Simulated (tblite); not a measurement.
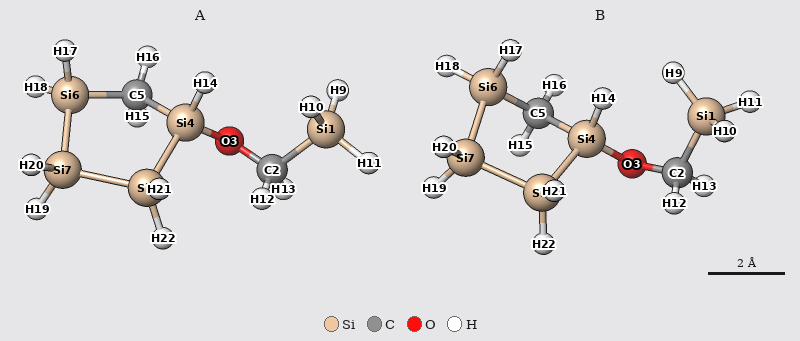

Two geometries of C$_{2}$H$_{14}$OSi$_{5}$, drawn at one scale. One is the start of a relaxation, the other its converged end. Style: ball-and-stick. Shown at a tilt.

Method: GFN2-xTB geometry optimisation, gas phase in tblite. 

> Which one is relaxed?

Structure A is the relaxed one. The energy falls by 1.068 eV in 244 geometry steps. H9 moves most after the best rigid fit: 2.17 Å. Largest moves by element: H 2.17 Å, Si 0.65 Å, O 0.65 Å, C 0.57 Å. Near-neighbour distances that change, for instance: Si1–Si4 3.269 → 3.748 Å, Si4–Si8 2.206 → 2.319 Å, Si7–Si8 2.249 → 2.334 Å, Si6–Si7 2.250 → 2.325 Å. Bond angles that change, for instance: C2–O3–Si4 114.4° → 127.4°, H19–Si7–H20 114.2° → 102.7°, H21–Si8–H22 112.0° → 101.6°. Among other motions, torsion angles change about Si1–C2 by about 65°, Si4–C5 by about 30°, C2–O3 by about 30°.

Run time: a run of the GFN2-xTB geometry optimisation behind this (22 atoms in its input) took 7 s of wall time on one thread of Intel Xeon, with a peak memory of 0.18 GiB. The host was shared with other jobs, which can slow a run.
